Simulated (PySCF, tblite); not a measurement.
# C5H11BO2S: geometry, infrared bands and NMR shifts

Aim: predict the infrared bands and NMR shifts of C5H11BO2S (`CCSB(O)CC(C)=O`).

Computed with tblite 0.8.0 and PySCF 2.14.0, with density-fitted response routines of our own, on a single molecule in the gas phase. Atoms count from 0, in the outputs and in this text.

## 1. The starting structure

20 atoms, charge 0, multiplicity 1; geometry from: force field or distance geometry start.

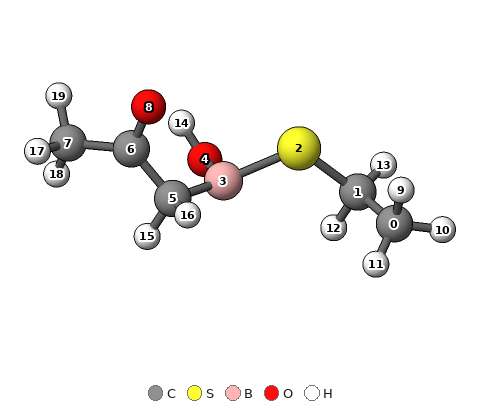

As it starts; carbon grey, sulfur yellow, boron pink, oxygen red, hydrogen white, atoms numbered; sticks join atoms by distance.

## 2. Geometry optimisation with GFN2-xTB

What the job is given:

```
{"job": {"kind": "relax", "xc": "GFN2-xTB", "basis": "xTB"}, "charge": 0, "multiplicity": 1}
C     -3.751100     0.274000    -0.705600
C     -2.877300    -0.665100     0.042600
S     -1.429700     0.212100     0.706900
B      0.134200    -0.428600    -0.139600
O      0.568400    -1.743200     0.487100
C      1.230000     0.404400    -0.817600
C      2.298200     0.818700     0.105900
C      3.696300     0.270200     0.137900
O      2.058700     1.687200     0.960700
H     -3.776300     1.231100    -0.086900
H     -4.840400    -0.067600    -0.643700
H     -3.446900     0.495300    -1.701900
H     -2.468600    -1.444200    -0.706200
H     -3.389300    -1.269000     0.813600
H      1.192300    -1.489700     1.192800
H      1.670600    -0.200500    -1.647800
H      0.881100     1.344700    -1.288300
H      4.374300     1.075000    -0.266200
H      3.838400    -0.635400    -0.450900
H      4.031900     0.141400     1.185100
```

On the command line:

```bash
$ OMP_NUM_THREADS=1 python probes_run.py task.json out
```

The driver reads the jobs from task.json and runs them one after another.

Output:

```text
step      E/eV     max force
  0    -786.41746    4.163
  1    -787.03532    3.799
  2    -787.16248    2.073
  3    -787.25191    0.745
  4    -787.29244    0.578
  5    -787.35083    0.897
  6    -787.41181    0.753
  7    -787.46721    0.676
  8    -787.53005    0.830
  9    -787.61328    1.012
 10    -787.70952    1.157
 11    -787.80874    0.888
 12    -787.86001    1.133
 13    -787.86770    1.538
 14    -787.92408    0.513
 15    -787.94742    0.569
 16    -787.97003    0.587
 17    -787.98059    0.346
 18    -787.99146    0.249
 19    -788.00084    0.426
 20    -788.01154    0.394
 21    -788.02656    0.481
 22    -788.04570    0.416
 23    -788.06645    0.400
 24    -788.08549    0.335
 25    -788.10689    0.361
 26    -788.13425    0.421
 27    -788.16216    0.380
 28    -788.18333    0.307
 29    -788.19941    0.247
 30    -788.21324    0.295
 31    -788.22579    0.268
 32    -788.23628    0.222
 33    -788.24444    0.199
 34    -788.25245    0.279
 35    -788.26144    0.310
 36    -788.27077    0.278
 37    -788.27799    0.229
 38    -788.28390    0.180
 39    -788.28964    0.171
 40    -788.29622    0.190
 41    -788.30170    0.163
 42    -788.30674    0.152
 43    -788.31252    0.228
 44    -788.31960    0.243
 45    -788.32686    0.198
 46    -788.33422    0.225
 47    -788.34179    0.227
 48    -788.34909    0.194
 49    -788.35559    0.181
 50    -788.36135    0.186
 51    -788.36697    0.173
 52    -788.37263    0.188
 53    -788.37790    0.233
 54    -788.38326    0.197
 55    -788.38944    0.197
 56    -788.39573    0.185
 57    -788.40006    0.146
 58    -788.40260    0.197
 59    -788.40457    0.130
 60    -788.40665    0.107
 61    -788.40939    0.146
 62    -788.41150    0.183
 63    -788.41384    0.166
 64    -788.41563    0.110
 65    -788.41708    0.108
 66    -788.41827    0.086
 67    -788.41943    0.102
 68    -788.42073    0.104
 69    -788.42225    0.083
 70    -788.42393    0.111
 71    -788.42563    0.118
 72    -788.42736    0.119
 73    -788.42909    0.118
 74    -788.43073    0.104
 75    -788.43205    0.088
 76    -788.43308    0.082
 77    -788.43397    0.082
 78    -788.43504    0.094
 79    -788.43636    0.090
 80    -788.43771    0.079
 81    -788.43874    0.062
 82    -788.43953    0.065
 83    -788.44032    0.055
 84    -788.44124    0.084
 85    -788.44210    0.084
 86    -788.44280    0.054
 87    -788.44337    0.061
 88    -788.44401    0.062
 89    -788.44465    0.060
 90    -788.44512    0.050
 91    -788.44545    0.043
 92    -788.44579    0.041
 93    -788.44624    0.055
 94    -788.44680    0.058
 95    -788.44728    0.043
 96    -788.44763    0.035
 97    -788.44791    0.041
 98    -788.44823    0.047
 99    -788.44861    0.057
100    -788.44897    0.041
101    -788.44929    0.040
102    -788.44964    0.050
103    -788.45001    0.049
104    -788.45031    0.046
105    -788.45054    0.035
106    -788.45077    0.042
107    -788.45104    0.046
108    -788.45140    0.059
109    -788.45186    0.060
110    -788.45239    0.048
111    -788.45290    0.045
112    -788.45337    0.042
113    -788.45376    0.047
114    -788.45409    0.039
115    -788.45437    0.036
116    -788.45466    0.040
117    -788.45500    0.070
118    -788.45541    0.060
119    -788.45593    0.055
120    -788.45647    0.071
121    -788.45689    0.051
122    -788.45754    0.080
123    -788.45842    0.095
124    -788.45948    0.089
125    -788.46109    0.130
126    -788.46333    0.130
127    -788.46658    0.145
128    -788.46872    0.135
129    -788.47066    0.142
130    -788.47263    0.237
131    -788.47470    0.215
132    -788.47669    0.122
133    -788.47783    0.163
134    -788.47869    0.062
135    -788.47929    0.068
136    -788.47982    0.064
137    -788.48009    0.119
138    -788.48058    0.068
139    -788.48085    0.041
140    -788.48119    0.044
141    -788.48154    0.048
142    -788.48199    0.040
143    -788.48236    0.038
144    -788.48269    0.041
145    -788.48303    0.047
146    -788.48332    0.048
147    -788.48352    0.069
148    -788.48384    0.041
149    -788.48410    0.026
150    -788.48434    0.028
151    -788.48457    0.036
152    -788.48479    0.032
153    -788.48498    0.037
154    -788.48514    0.038
155    -788.48530    0.031
156    -788.48555    0.062
157    -788.48585    0.050
158    -788.48638    0.053
159    -788.48737    0.052
160    -788.48810    0.051
161    -788.48881    0.049
162    -788.48948    0.061
163    -788.49015    0.064
164    -788.49028    0.113
165    -788.49169    0.129
166    -788.49262    0.098
167    -788.49422    0.091
168    -788.49533    0.066
169    -788.49665    0.171
170    -788.49818    0.174
171    -788.49715    0.301
172    -788.50038    0.164
173    -788.50149    0.243
174    -788.50371    0.125
175    -788.50364    0.421
176    -788.50748    0.209
177    -788.51051    0.202
178    -788.51632    0.608
179    -788.52719    0.794
180    -788.52858    0.705
181    -788.53468    0.890
182    -788.53675    1.456
183    -788.54999    0.312
184    -788.56920    0.293
185    -788.55864    1.715
186    -788.58491    0.452
187    -788.59536    0.495
188    -788.62891    0.828
189    -788.64126    1.313
190    -788.65855    0.363
191    -788.66555    0.289
192    -788.67353    0.352
193    -788.68289    0.371
194    -788.68768    0.438
195    -788.69257    0.248
196    -788.69608    0.165
197    -788.69955    0.127
198    -788.70235    0.126
199    -788.70388    0.124
200    -788.70564    0.119
201    -788.70717    0.093
202    -788.70811    0.081
203    -788.70915    0.056
204    -788.70991    0.067
205    -788.71034    0.042
206    -788.71059    0.036
207    -788.71080    0.032
208    -788.71103    0.041
209    -788.71127    0.040
210    -788.71156    0.034
211    -788.71190    0.038
212    -788.71233    0.061
213    -788.71289    0.073
214    -788.71358    0.079
215    -788.71426    0.052
216    -788.71481    0.051
217    -788.71527    0.053
218    -788.71576    0.082
219    -788.71636    0.095
220    -788.71704    0.097
221    -788.71770    0.082
222    -788.71832    0.086
223    -788.71896    0.106
224    -788.71973    0.125
225    -788.72052    0.123
226    -788.72122    0.095
227    -788.72172    0.058
228    -788.72218    0.065
229    -788.72268    0.067
230    -788.72334    0.069
231    -788.72416    0.066
232    -788.72508    0.062
233    -788.72558    0.062
234    -788.72601    0.054
235    -788.72644    0.056
236    -788.72700    0.064
237    -788.72751    0.065
238    -788.72806    0.061
239    -788.72853    0.051
240    -788.72897    0.038
241    -788.72917    0.036
242    -788.72940    0.031
243    -788.72953    0.029
244    -788.72963    0.021
245    -788.72971    0.024
246    -788.72979    0.014
247    -788.72985    0.014
248    -788.72989    0.015
249    -788.72995    0.016
250    -788.73000    0.016
251    -788.73005    0.015
252    -788.73011    0.014
253    -788.73018    0.015
254    -788.73024    0.020
255    -788.73032    0.028
256    -788.73042    0.034
257    -788.73056    0.036
258    -788.73075    0.034
259    -788.73101    0.049
260    -788.73134    0.053
261    -788.73173    0.045
262    -788.73211    0.042
263    -788.73246    0.047
264    -788.73283    0.057
265    -788.73333    0.061
266    -788.73406    0.058
267    -788.73509    0.065
268    -788.73632    0.069
269    -788.73755    0.078
270    -788.73313    0.308
271    -788.73896    0.067
272    -788.73969    0.076
273    -788.74047    0.205
274    -788.74306    0.071
275    -788.74425    0.065
276    -788.74471    0.227
277    -788.74708    0.062
278    -788.74785    0.054
279    -788.74895    0.151
280    -788.74981    0.043
281    -788.75016    0.040
282    -788.75069    0.064
283    -788.75097    0.042
284    -788.75127    0.027
285    -788.75162    0.029
286    -788.75182    0.037
287    -788.75204    0.039
288    -788.75222    0.024
289    -788.75238    0.031
290    -788.75253    0.027
291    -788.75262    0.040
292    -788.75267    0.013
293    -788.75270    0.013
294    -788.75272    0.010
295    -788.75274    0.009
```

It took 2.4 s on 1 thread of Arm Neoverse V1, shared host.

Along the way: (not every step is listed)

```csv
step,energy from step 0 (eV),largest force (eV/Å)
0,0.0000,4.1628
1,-0.6179,3.7994
2,-0.7450,2.0728
3,-0.8344,0.7454
4,-0.8750,0.5783
5,-0.9334,0.8968
6,-0.9943,0.7533
7,-1.0498,0.6758
8,-1.1126,0.8295
36,-1.8533,0.2777
64,-1.9982,0.1099
92,-2.0283,0.0408
120,-2.0390,0.0705
148,-2.0664,0.0412
176,-2.0900,0.2093
204,-2.2925,0.0674
232,-2.3076,0.0616
260,-2.3139,0.0534
288,-2.3348,0.0244
290,-2.3351,0.0266
291,-2.3352,0.0398
292,-2.3352,0.0135
293,-2.3352,0.0130
294,-2.3353,0.0102
295,-2.3353,0.0090
```

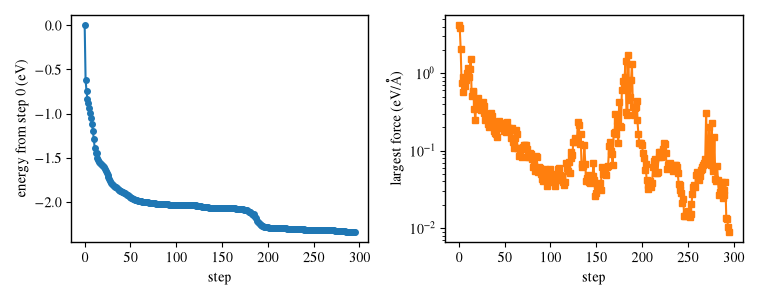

Energy and largest force along the relaxation.

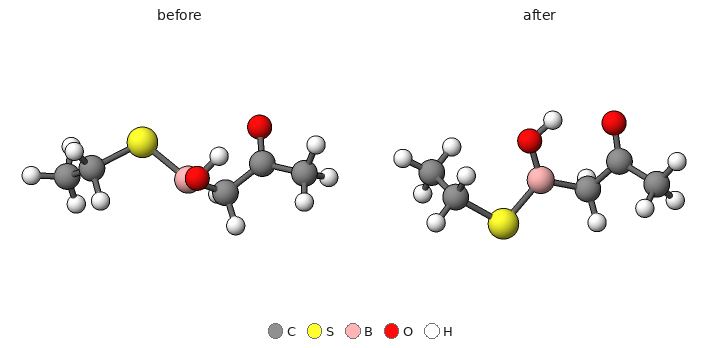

Before and after, at one scale.

Close pairs (by a distance rule), those that changed most:

```csv
bond,before (Å),after (Å),change (Å)
B3–O4,1.520,1.332,-0.188
S2–B3,1.890,1.800,-0.090
B3–C5,1.534,1.619,+0.085
C1–H12,1.155,1.089,-0.066
C0–H10,1.143,1.089,-0.055
C0–H9,1.140,1.088,-0.052
C7–H17,1.127,1.088,-0.039
C0–C1,1.485,1.516,+0.030
```

The final coordinates are the input of the step that follows.

## 3. Harmonic vibrations with GFN2-xTB

What the job is given:

```
{"job": {"kind": "ir", "xc": "GFN2-xTB", "basis": "xTB"}, "charge": 0, "multiplicity": 1}
C     -3.492354     0.022606    -0.307189
C     -2.570498    -1.152076    -0.566139
S     -1.087533    -0.654721    -1.527871
B     -0.071908     0.131595    -0.266155
O     -0.480687     0.167101     1.000954
C      1.346746     0.780527    -0.699954
C      2.321592     0.573121     0.417506
C      3.604963    -0.121308     0.057955
O      2.056418     0.904312     1.557541
H     -2.988734     0.770630     0.300826
H     -4.379961    -0.317628     0.223266
H     -3.797483     0.479937    -1.245937
H     -3.059825    -1.911718    -1.173743
H     -2.217718    -1.593319     0.363948
H      0.170686     0.541298     1.616187
H      1.728061     0.413481    -1.649905
H      1.166826     1.854387    -0.797124
H      4.144022     0.468666    -0.680554
H      3.377751    -1.088320    -0.386517
H      4.224488    -0.257893     0.940478
```

Output:

```text
mode    cm-1     km/mol
  1      39.4      2.18
  2      53.6      2.97
  3      75.8      5.33
  4      85.6      7.97
  5     121.9      4.35
  6     135.7      1.23
  7     209.2      5.49
  8     233.0      1.24
  9     248.6      0.80
 10     322.9      4.35
 11     346.7      5.84
 12     391.4      6.03
 13     414.0      9.89
 14     503.6      3.33
 15     549.9     16.58
 16     660.6     16.13
 17     682.7      4.82
 18     742.3     82.95
 19     792.3      6.00
 20     829.9     74.10
 21     869.5    105.97
 22     904.3     91.65
 23     949.2     64.30
 24     988.4     29.27
 25    1018.5     12.27
 26    1036.1      2.89
 27    1081.2    120.87
 28    1084.2     20.30
 29    1090.8    181.70
 30    1168.9     56.20
 31    1224.0    284.10
 32    1228.6      5.64
 33    1252.9     38.05
 34    1293.2    232.97
 35    1366.0     38.61
 36    1402.2      5.08
 37    1440.8      0.06
 38    1441.0     12.57
 39    1451.4      7.42
 40    1455.4      8.56
 41    1486.3      5.44
 42    1493.5      2.44
 43    1718.6    330.15
 44    2960.3      6.55
 45    3004.0      4.46
 46    3005.0      8.39
 47    3022.0     36.79
 48    3023.3      8.20
 49    3028.6      2.34
 50    3032.2     17.61
 51    3038.6     24.12
 52    3043.6     14.27
 53    3054.8     16.11
 54    3334.3    162.41
```

Wall time 0.82 s (1 thread of Arm Neoverse V1, shared host).

The strongest bands and the atoms that carry them (share of the mass-weighted mode):

```csv
cm⁻¹,km/mol,atoms
870,106.0,"C5 29 %, B3 27 %, H15 13 %"
904,91.7,"C5 24 %, H14 18 %, H16 15 %, B3 14 %"
1081,120.9,"H16 30 %, H15 13 %, C6 10 %, H18 10 %"
1091,181.7,"H14 43 %, B3 23 %, H16 12 %"
1224,284.1,"C6 37 %, H15 16 %, C5 16 %"
1293,233.0,"B3 53 %, O4 21 %"
1719,330.1,"C6 62 %, O8 35 %"
3334,162.4,H14 94 %
```

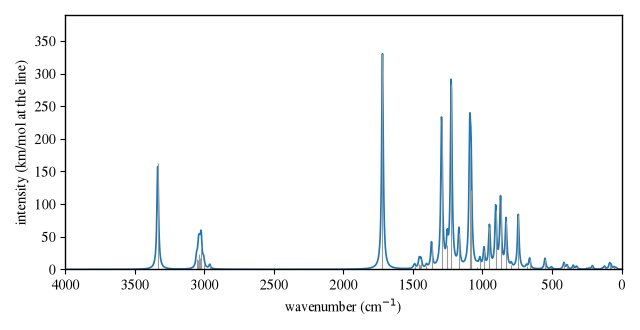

The infrared spectrum from these modes, unscaled. Lines are broadened to a width of 14 cm⁻¹ (Lorentzian).

[end of part 1 of 2]
